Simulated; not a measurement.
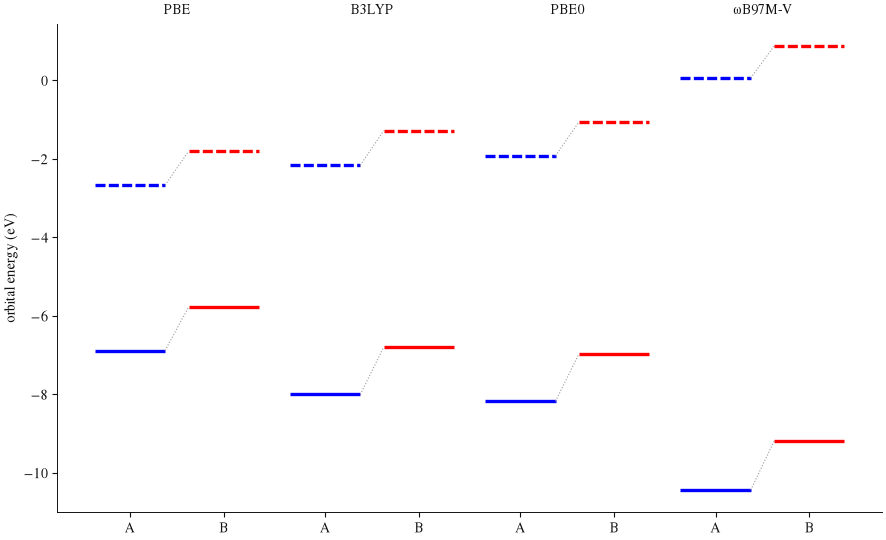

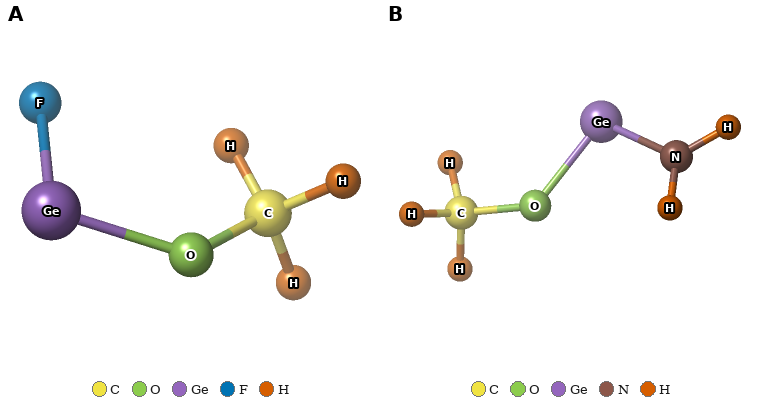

One change: A, CH₃FGeO (SMILES C[O][Ge][F]), becomes B, CH₅GeNO (SMILES C[O][Ge][NH2]). F on Ge is replaced by NH₂. HOMO (solid) and LUMO (dashed) computed in def2-TZVPP at PBE0-D4/def2-TZVP geometries, both minima by their frequencies, gas phase. Empty levels above zero depend strongly on the basis.

> What does the change do to HOMO and LUMO?

PBE: the HOMO rises by 1.11 eV, the LUMO rises by 0.86 eV, and the separation goes from 4.21 to 3.97 eV. B3LYP: the HOMO rises by 1.21 eV, the LUMO rises by 0.88 eV, and the separation goes from 5.84 to 5.52 eV. PBE0: the HOMO rises by 1.21 eV, the LUMO rises by 0.86 eV, and the separation goes from 6.26 to 5.91 eV. ωB97M-V: the HOMO rises by 1.25 eV, the LUMO rises by 0.81 eV, and the separation goes from 10.50 to 10.06 eV.

> Do the functionals agree on the effect?

They agree on the direction for both levels; the HOMO shift lies between 1.11 and 1.25 eV and the LUMO shift between 0.81 and 0.88 eV, while the separations themselves differ by up to 6.3 eV between functionals.

Caveats: one conformer of each flexible molecule.
